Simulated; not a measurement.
# Simulated scanning tunnelling microscopy of Pd(331)

Constant-current images of Pd(331), simulated with PBE, 22 × 10 k-points in the plane, at a sample bias of −1 V and +1 V. Heights count from the topmost atom.

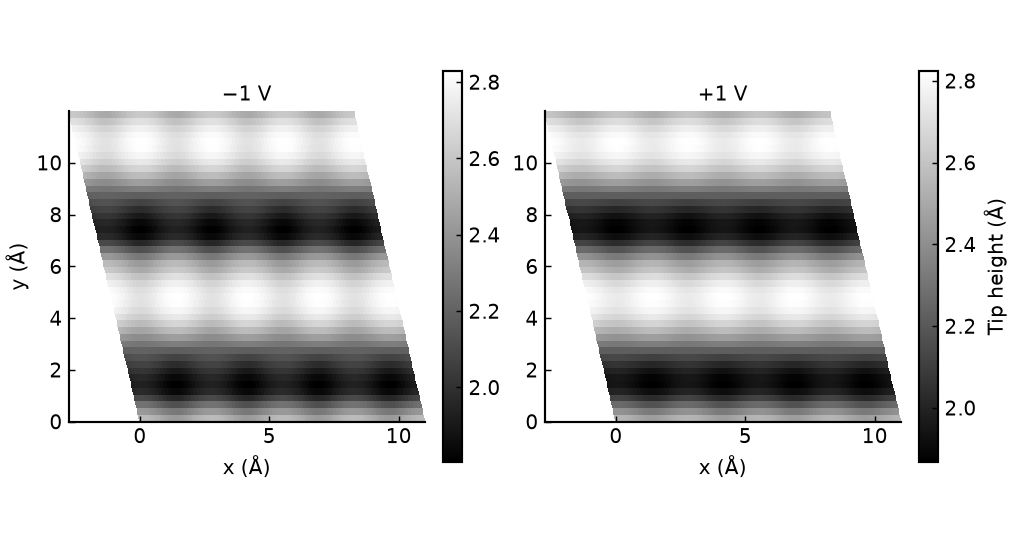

At −1 V, where electrons tunnel out of filled states of the sample, the tip stands highest over a Pd atom of the outermost layer, and its height varies by 1.03 Å. At +1 V, where electrons tunnel into empty states of the sample, the tip stands highest along rows of Pd atoms, the edges of this face's steps, and its height varies by 0.96 Å. The images rest on the density of states at the tip's centre (Tersoff–Hamann), without a real tip's shape or forces.

The run (SCF and DOS, PBE, Pd, 11 atoms, k-mesh 22×10×1, cutoff 420 eV) took 9.1 min on 4 threads of Arm Neoverse N1, shared host.
